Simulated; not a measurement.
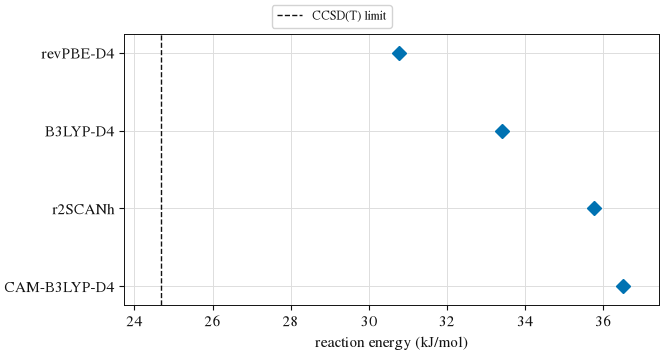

Electronic reaction energy of InHClF ([F][InH][Cl]) + CH₄O (CO) → CH₄ClInO (C[O][InH][Cl]) + HF (F) (SMILES in brackets) at several levels (functionals in def2-TZVPP unless a basis is named), isolated molecules at PBE0-D4 triple-zeta geometries, minima by their frequencies, no zero-point or thermal terms. The line is frozen-core CCSD(T) at the basis limit (MP2 extrapolated from triple and quadruple zeta, plus CCSD(T) less MP2 in a smaller set). No dispersion term is added to r2SCANh. Core potentials past Kr.

Which level comes closest to the line (CCSD(T) limit), and which misses most?

Answer. Closest revPBE-D4 (30.8 kJ/mol), against 24.7 kJ/mol; farthest CAM-B3LYP-D4 (36.5 kJ/mol).

Give the values.

Answer.
| level | kJ/mol | less CCSD(T) limit |
| --- | --- | --- |
| revPBE-D4 | 30.8 | 6.1 |
| B3LYP-D4 | 33.4 | 8.7 |
| r2SCANh | 35.8 | 11.1 |
| CAM-B3LYP-D4 | 36.5 | 11.8 |
| CCSD(T) limit | 24.7 | 0.0 |

Note: outer-core shells are correlated without core-valence functions, which makes the correlated values less sure; spin-orbit coupling is left out, and with In it can shift these values; one conformer of each flexible molecule.
